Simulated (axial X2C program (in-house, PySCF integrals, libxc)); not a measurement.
## Run report: AuAl⁻, relativistic diatomic calculation

- system: AuAl⁻, single determinant with M_S = 1/2 and |Λ| = 1.
- method: PBE0, spin-free X2C-1e, Au dyall-acv3z, Al dyall-av3z (cores contracted) (axial X2C program (in-house, PySCF integrals, libxc))

## Input
```
{"zs": [79, 13], "q": -1, "bas": ["dyall-acv3z", "dyall-av3z"], "levels": ["PBE0", "HF", "BLYP"], "cc": true, "r0": 2.5, "thr": -2.0, "nmax": 90, "npts": 10, "nst": 2, "ntry": 6}
```

The line is the task of a batch: nuclear charges, charge, bases, the levels to run, a first guess of the distance and further settings. This report covers PBE0 without spin-orbit coupling. The log is that of the reference distance 2.398 Å, started from orbitals converged before.

The run was one of a batch that the task file lists, launched with:
```bash
python <driver script> task.json out
```

## Log
```
spin-free X2C-1e  PBE0
basis functions 252  fitting functions 1262  grid points 5080
iter        total energy     max residual
   1     -19257.403536128     7.20e-05
   2     -19257.403536187     5.01e-05
   3     -19257.403536220     1.08e-05
   4     -19257.403536226     1.64e-05
converged
one-electron -26873.05376093  Coulomb 7777.30694765  exact exchange -95.56051738  xc functional -292.72881425  nuclear repulsion 226.63260868
```

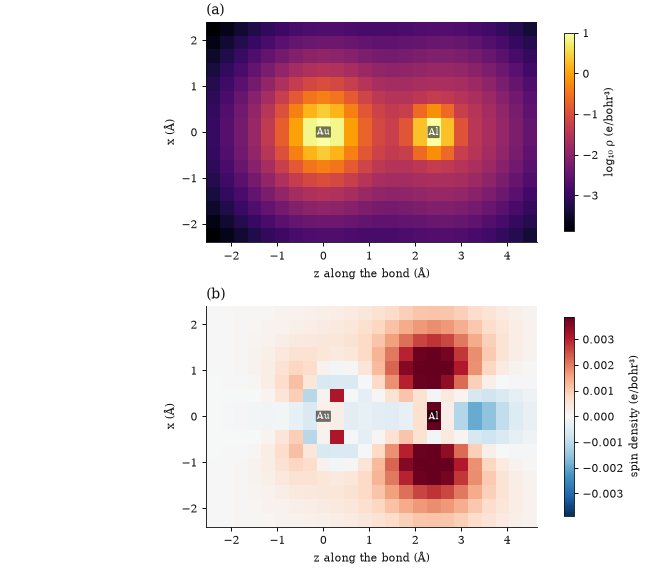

(a) electron density on a logarithmic scale; (b) spin density, in a plane that holds the axis, at 2.40 Å, on points 0.3 Å apart (one half computed, the other mirrored); the structure near the nuclei is finer than these points.

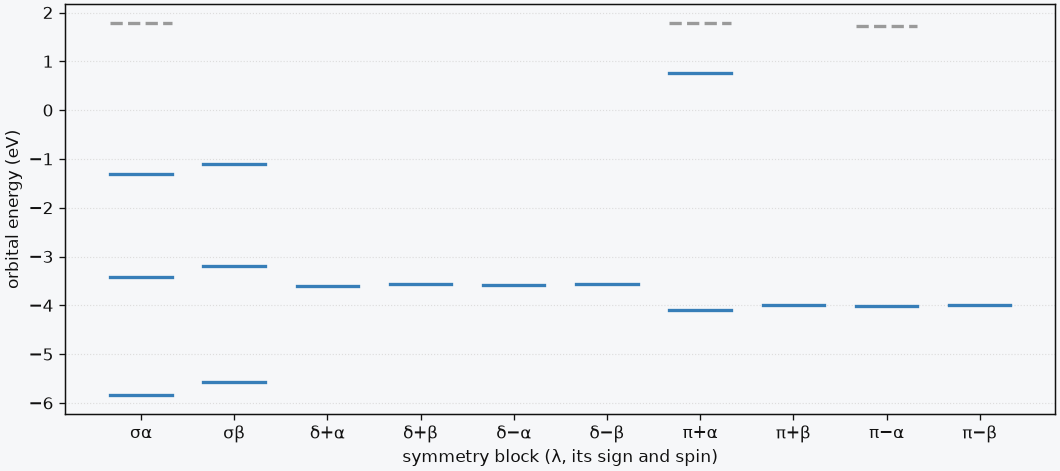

Orbital energies near the frontier at 2.40 Å, filled (solid) and empty (dashed); a label such as π−α means λ = −1 and α spin. The highest filled orbital (π+α; 67 % Al p, 25 % Au p) lies at 0.76 eV, the lowest empty one (π−α; 88 % Au p, 12 % Al p) at 1.72 eV. A filled level above zero is held only by the finite basis .

## What the run reported

| quantity | value |
| --- | --- |
| outcome | not converged in a step after the SCF shown |
| largest ⟨S²⟩ along the curve | 0.75 |
| hardware | 1 thread of Arm Neoverse V1, 24 GiB of memory available, shared host |
| wall time | 14 s |
| peak memory | 1.1 GiB |

## What went wrong

The SCF whose log is shown converged, but a later step did not. The run therefore gave no full result.
